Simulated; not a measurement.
Geometry relaxation of Si2H7F (part 1 of 2)

- system: Si2H7F
- method: RKS B3LYP-D4/6-31G*

The input holds or restrains some coordinates. It belongs to a series of runs on one base structure; here: pulled along the bonds that form and break, towards end B. Figures and captions count atoms from 1; the log counts them from 0 in places.

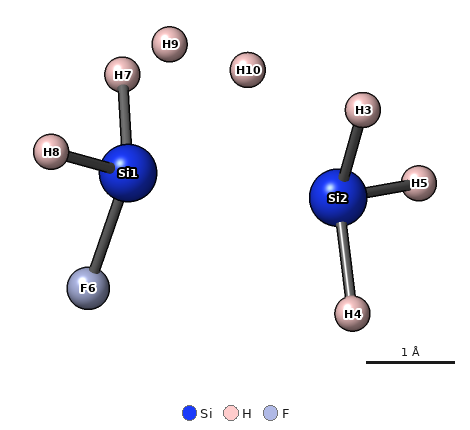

The starting structure (ball-and-stick view, seen at a tilt; atoms are numbered from 1 in the order of the input). Bond lengths as drawn: F–Si 1.59 Å and H–Si 1.46 Å.

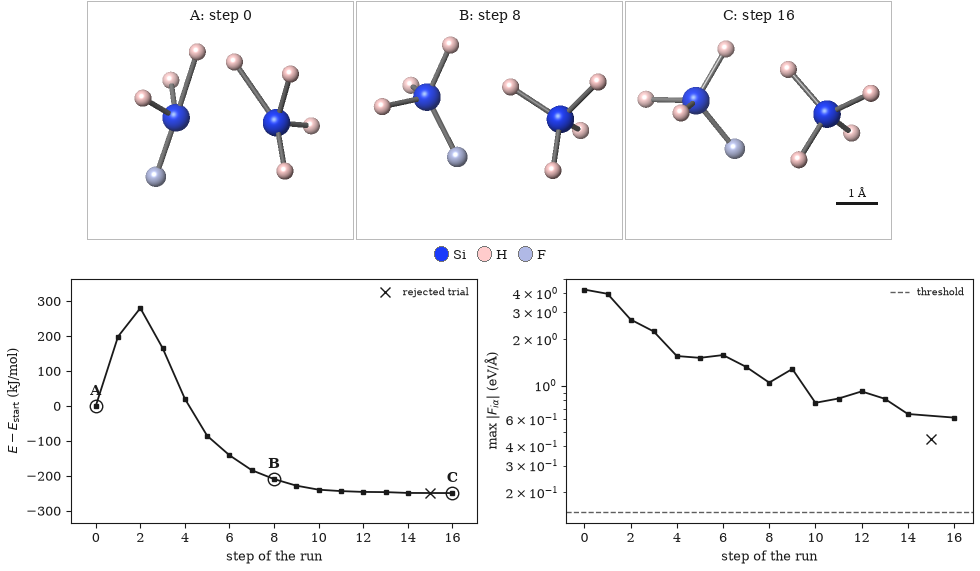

Frames of the restrained relaxation (ball-and-stick view, seen at a tilt) above the curves, on which the letters mark them (the first geometry is step 0 here and step 1 in the log).

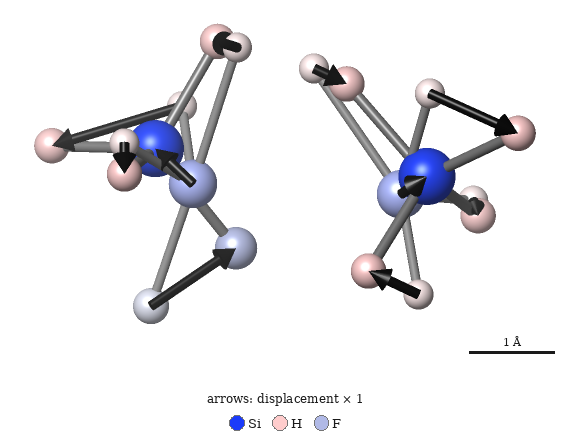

Start (faint) and end (solid) with the displacements as black arrows, at true length (ball-and-stick view, seen at a tilt). The two geometries are laid on each other by the best rigid fit. The atom that moves furthest after the best rigid fit is H7 (1.61 Å). Largest moves by element: H 1.61 Å, F 1.26 Å, Si 0.63 Å. Among the contacts that change: Si2–H10 1.811 → 1.471 Å, Si1–H9 1.760 → 1.467 Å, Si1–F6 1.590 → 1.621 Å, Si1–H7 1.459 → 1.488 Å. Among the angles that change: F6–Si1–H9 178.9° → 108.7°, H3–Si2–H10 57.9° → 108.4°, H7–Si1–H9 70.0° → 111.7°. After 16 geometry steps the energy has fallen by 249.0 kJ/mol. The largest force component goes from 4.2 to 0.62 eV/Å. The line search rejected the trial step at point 15 (counted from 0) and went back. (Atoms are counted from 1 in the order of the input.)

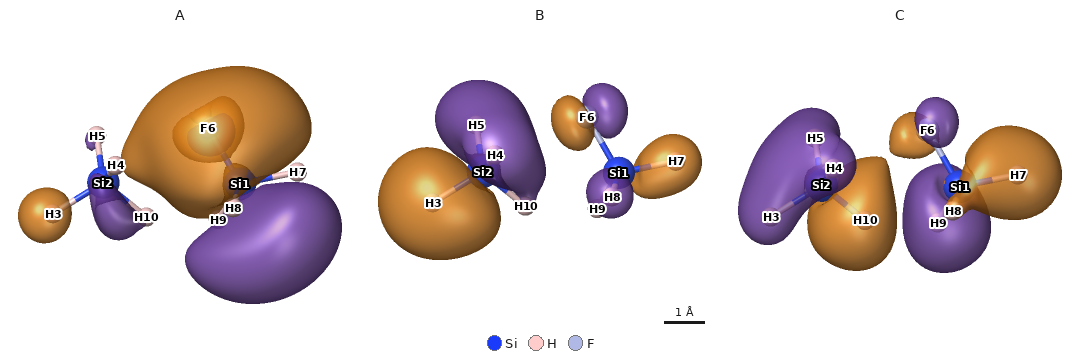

Three frontier orbitals at ±0.06 Å⁻³ᐟ² (orange and purple are the two phases). B is the HOMO−1 (−9.30 eV). It lies mainly on Si2 (40 %), H3 (35 %) and H5 (10 %). C is the HOMO (−8.88 eV). By Hirshfeld shares it lies mainly on Si2 (25 %), Si1 (20 %), H9 (20 %), H10 (15 %) and H7 (10 %). A is the LUMO (−0.05 eV). By Hirshfeld shares it lies mainly on Si1 (60 %) and F6 (15 %). The HOMO–LUMO gap is 8.83 eV between the orbital energies.

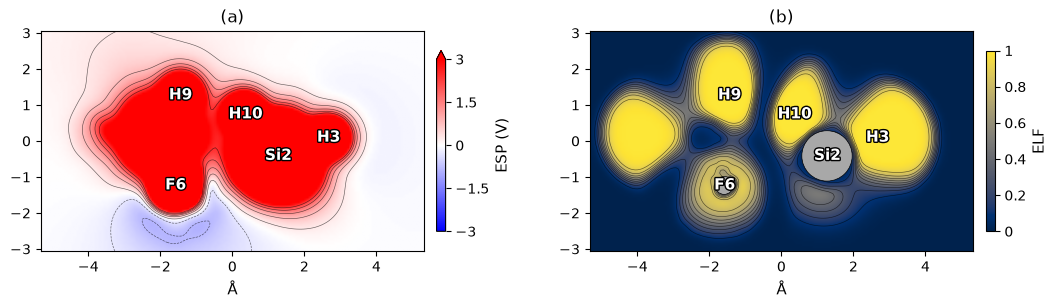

(a) molecular electrostatic potential; (b) ELF on the plane of atoms H3, Si2 and H10. Grey discs, where drawn, cover atomic cores. Atoms in the plane: Si, H and F. Si–H (1.49 Å): the ELF climbs to about 1 towards the hydrogen, as it does in any bond to H.

The input that produced these results follows, with the program's output.

### Input file
```yaml
crystal:
  periodic: [false, false, false]
  atoms:
    - { symbol: Si, position_ang: [0.0, 0.0, 0.0] }
    - { symbol: Si, position_ang: [0.0, 0.0, 2.57] }
    - { symbol: H, position_ang: [-1.3148, -0.4067, 3.0574] }
    - { symbol: H, position_ang: [1.0096, -0.9353, 3.0574] }
    - { symbol: H, position_ang: [0.3052, 1.342, 3.0574] }
    - { symbol: F, position_ang: [1.4994, 0.0, -0.5295] }
    - { symbol: H, position_ang: [-0.6877, 1.1914, -0.4862] }
    - { symbol: H, position_ang: [-0.6877, -1.1914, -0.4862] }
    - { symbol: H, position_ang: [-1.6702, 0.0, 0.555] }
    - { symbol: H, position_ang: [-1.464, 0.0, 1.5048] }
basis:
  gaussian: { orbitals: "6-31G*" }
hamiltonian:
  xc: b3lyp
  dispersion: d4
relax:
  f_tol: 0.15
  max_steps: 25
  restrain:
    - { distance: [0, 8], at: 1.46, k: 30.0 }
    - { distance: [9, 1], at: 1.46, k: 30.0 }
    - { distance: [0, 1], at: 3.42, k: 30.0 }
    - { distance: [9, 8], at: 1.86, k: 30.0 }
output:
  orbitals: {}
```

Run as:
```bash
dft run input.yaml --threads 1 --pin off --max-ram 2048MiB --backend cpu --events-out ev --progress --plain --runs-dir out
```

### Log
```
The last accepted step is kept in [file] (removed where the run ends without a failure and the disk answers)
Engine: dft, x86_64-unknown-linux-gnu
Functional definition: B3LYP
  parameter a0 = 0.2
  parameter ax = 0.72
  parameter ac = 0.81
  exchange = (1 - a0 - ax)*slater_x + ax*b88_x + a0*exact_x
  correlation = (1 - ac)*vwn_rpa_c + ac*lyp_c
719 factors; integrals over basis functions are off by at most 6.3e-4 eV
mean field evaluation 1: about -18582.7754 eV, gradient 3.0e1 eV
mean field evaluation 2: about -18580.7048 eV, gradient 4.9e1 eV
mean field evaluation 4: about -18584.2651 eV, gradient 6.0e-1 eV
mean field evaluation 8: about -18584.2791 eV, gradient 4.3e-2 eV
mean field -18584.27907030 eV, -682.9596589568 hartree, gradient 5.1e-5 eV, S^2 0.000000; 0 other end points of the search recorded, 0 dependent functions left out
the calculation of the forces begins
reference -18584.27932418 eV, -682.9596682867 hartree; 22, 22 occupied and 45, 45 virtual orbitals, 719 factors
relax step   1: F+E_penalty+E_count = -18584.57498499 eV  Δ(F+E_penalty+E_count) = +0.000e0 eV  max|allowed force component| = 4.234e0 eV/Å  E_restraint = 25.86049711 eV  max|allowed force component, restraints' pulls added| = 2.799e1 eV/Å  Δτ_max = 0.0000 Å  (23 SCF iters, accepted)
  distance Si 0 - H 8 = 1.7600 Å
  distance H 9 - Si 1 = 1.8105 Å
  distance Si 0 - Si 1 = 2.5700 Å
  distance H 9 - H 8 = 0.9719 Å
these checks for a lower state are left out or cut short: starts, cluster_reference, orbital_swaps, neighbouring_geometries, increment
719 factors; integrals over basis functions are off by at most 6.5e-4 eV
mean field evaluation 16: about -18581.3396 eV, gradient 1.1e1 eV
mean field -18582.23217954 eV, -682.8844371088 hartree, gradient 8.7e-6 eV, S^2 0.000000; 0 other end points of the search recorded, 0 dependent functions left out
[... from here on the field's lines of each further geometry are left out, up to the last ...]
relax step   2: F+E_penalty+E_count = -18582.51391880 eV  Δ(F+E_penalty+E_count) = +2.061e0 eV  max|allowed force component| = 3.975e0 eV/Å  E_restraint = 10.73784795 eV  max|allowed force component, restraints' pulls added| = 1.598e1 eV/Å  Δτ_max = 0.1950 Å  (32 SCF iters, accepted)
relax step   3: F+E_penalty+E_count = -18581.66977141 eV  Δ(F+E_penalty+E_count) = +8.441e-1 eV  max|allowed force component| = 2.699e0 eV/Å  E_restraint = 2.30935005 eV  max|allowed force component, restraints' pulls added| = 6.342e0 eV/Å  Δτ_max = 0.1946 Å  (33 SCF iters, accepted)
relax step   4: F+E_penalty+E_count = -18582.85513988 eV  Δ(F+E_penalty+E_count) = -1.185e0 eV  max|allowed force component| = 2.256e0 eV/Å  E_restraint = 0.06941127 eV  max|allowed force component, restraints' pulls added| = 2.256e0 eV/Å  Δτ_max = 0.1946 Å  (28 SCF iters, accepted)
relax step   5: F+E_penalty+E_count = -18584.36177833 eV  Δ(F+E_penalty+E_count) = -1.507e0 eV  max|allowed force component| = 1.559e0 eV/Å  E_restraint = 0.01010288 eV  max|allowed force component, restraints' pulls added| = 1.559e0 eV/Å  Δτ_max = 0.1984 Å  (26 SCF iters, accepted)
relax step   6: F+E_penalty+E_count = -18585.45815260 eV  Δ(F+E_penalty+E_count) = -1.096e0 eV  max|allowed force component| = 1.517e0 eV/Å  E_restraint = 0.01615884 eV  max|allowed force component, restraints' pulls added| = 1.517e0 eV/Å  Δτ_max = 0.1950 Å  (25 SCF iters, accepted)
relax step   7: F+E_penalty+E_count = -18586.03455473 eV  Δ(F+E_penalty+E_count) = -5.764e-1 eV  max|allowed force component| = 1.581e0 eV/Å  E_restraint = 0.00593204 eV  max|allowed force component, restraints' pulls added| = 1.581e0 eV/Å  Δτ_max = 0.1954 Å  (24 SCF iters, accepted)
relax step   8: F+E_penalty+E_count = -18586.47777633 eV  Δ(F+E_penalty+E_count) = -4.432e-1 eV  max|allowed force component| = 1.324e0 eV/Å  E_restraint = 0.01391760 eV  max|allowed force component, restraints' pulls added| = 1.324e0 eV/Å  Δτ_max = 0.2000 Å  (24 SCF iters, accepted)
relax step   9: F+E_penalty+E_count = -18586.74077011 eV  Δ(F+E_penalty+E_count) = -2.630e-1 eV  max|allowed force component| = 1.045e0 eV/Å  E_restraint = 0.02049723 eV  max|allowed force component, restraints' pulls added| = 9.191e-1 eV/Å  Δτ_max = 0.1999 Å  (24 SCF iters, accepted)
relax step  10: F+E_penalty+E_count = -18586.93588653 eV  Δ(F+E_penalty+E_count) = -1.951e-1 eV  max|allowed force component| = 1.283e0 eV/Å  E_restraint = 0.03078783 eV  max|allowed force component, restraints' pulls added| = 6.682e-1 eV/Å  Δτ_max = 0.1974 Å  (25 SCF iters, accepted)
relax step  11: F+E_penalty+E_count = -18587.05537295 eV  Δ(F+E_penalty+E_count) = -1.195e-1 eV  max|allowed force component| = 7.712e-1 eV/Å  E_restraint = 0.01821451 eV  max|allowed force component, restraints' pulls added| = 3.364e-1 eV/Å  Δτ_max = 0.2000 Å  (25 SCF iters, accepted)
relax step  12: F+E_penalty+E_count = -18587.09712683 eV  Δ(F+E_penalty+E_count) = -4.175e-2 eV  max|allowed force component| = 8.221e-1 eV/Å  E_restraint = 0.01354573 eV  max|allowed force component, restraints' pulls added| = 1.756e-1 eV/Å  Δτ_max = 0.1998 Å  (24 SCF iters, accepted)
relax step  13: F+E_penalty+E_count = -18587.12138549 eV  Δ(F+E_penalty+E_count) = -2.426e-2 eV  max|allowed force component| = 9.152e-1 eV/Å  E_restraint = 0.01536516 eV  max|allowed force component, restraints' pulls added| = 3.173e-1 eV/Å  Δτ_max = 0.1961 Å  (24 SCF iters, accepted)
relax step  14: F+E_penalty+E_count = -18587.12731516 eV  Δ(F+E_penalty+E_count) = -5.930e-3 eV  max|allowed force component| = 8.195e-1 eV/Å  E_restraint = 0.00744582 eV  max|allowed force component, restraints' pulls added| = 3.014e-1 eV/Å  Δτ_max = 0.0746 Å  (23 SCF iters, accepted)
relax step  15: F+E_penalty+E_count = -18587.15203840 eV  Δ(F+E_penalty+E_count) = -2.472e-2 eV  max|allowed force component| = 6.517e-1 eV/Å  E_restraint = 0.00889010 eV  max|allowed force component, restraints' pulls added| = 2.853e-2 eV/Å  Δτ_max = 0.2000 Å  (25 SCF iters, accepted)
relax step  16: F+E_penalty+E_count = -18587.15709077 eV  Δ(F+E_penalty+E_count) = -5.052e-3 eV  max|allowed force component| = 4.449e-1 eV/Å  E_restraint = 0.02125233 eV  max|allowed force component, restraints' pulls added| = 3.692e-1 eV/Å  Δτ_max = 0.1956 Å  (24 SCF iters, rejected (line search))
the calculation of the forces begins
reference -18586.88849264 eV, -683.0555534590 hartree; 22, 22 occupied and 45, 45 virtual orbitals, 719 factors
relax step  17: F+E_penalty+E_count = -18587.15556272 eV  Δ(F+E_penalty+E_count) = -3.524e-3 eV  max|allowed force component| = 6.171e-1 eV/Å  E_restraint = 0.00824065 eV  max|allowed force component, restraints' pulls added| = 5.986e-2 eV/Å  Δτ_max = 0.0955 Å  (21 SCF iters, accepted)
  distance Si 0 - H 8 = 1.4667 Å
  distance H 9 - Si 1 = 1.4708 Å
  distance Si 0 - Si 1 = 3.4319 Å
  distance H 9 - H 8 = 1.8757 Å
719 factors; integrals over basis functions are off by at most 7.1e-4 eV
mean field evaluation 128: about -18584.0312 eV, gradient 4.4e1 eV
mean field -18586.88823025 eV, -683.0555438164 hartree, gradient 5.7e-5 eV, S^2 0.000000; 1 other end points of the search recorded, 0 dependent functions left out
the calculation of the forces begins
reference -18586.88849264 eV, -683.0555534590 hartree; 22, 22 occupied and 45, 45 virtual orbitals, 719 factors
Total energy: -18587.15582511 eV, -683.0653777462 hartree
Atom 0 at    -0.381961     0.159067    -0.490873 Å, force     0.220924    -0.022579    -0.478151 eV/Å
Atom 1 at    -0.250182    -0.167305     2.922887 Å, force     0.233625    -0.061470     0.617144 eV/Å
Atom 2 at    -0.866652    -0.717497     4.162822 Å, force     0.013718     0.008456    -0.011873 eV/Å
Atom 3 at     0.827811    -1.088959     2.484133 Å, force    -0.008914     0.017546    -0.004132 eV/Å
Atom 4 at     0.300749     1.181766     3.212018 Å, force    -0.023430    -0.045191    -0.018000 eV/Å
Atom 5 at     0.810512     0.866885     0.347634 Å, force    -0.050721    -0.030146    -0.021595 eV/Å
Atom 6 at    -0.307770     0.664503    -1.888330 Å, force    -0.004070    -0.011708     0.044577 eV/Å
Atom 7 at    -0.190390    -1.314601    -0.476042 Å, force    -0.005405     0.050175     0.009938 eV/Å
Atom 8 at    -1.662689     0.495312     0.139838 Å, force    -0.284663     0.187480    -0.377310 eV/Å
Atom 9 at    -1.289627    -0.079170     1.886013 Å, force    -0.091064    -0.092561     0.239401 eV/Å
Dipole moment:    -0.197020    -0.089148    -0.175232 e Å
```

Time and hardware: the B3LYP-D4/6-31G* relaxation behind this (10 atoms in its input) took 53 s of wall time on one thread of Intel Xeon Platinum 8259CL (Skylake/Cascade Lake), with a peak memory of 0.16 GiB. The host was shared with other jobs. The program was a development build.
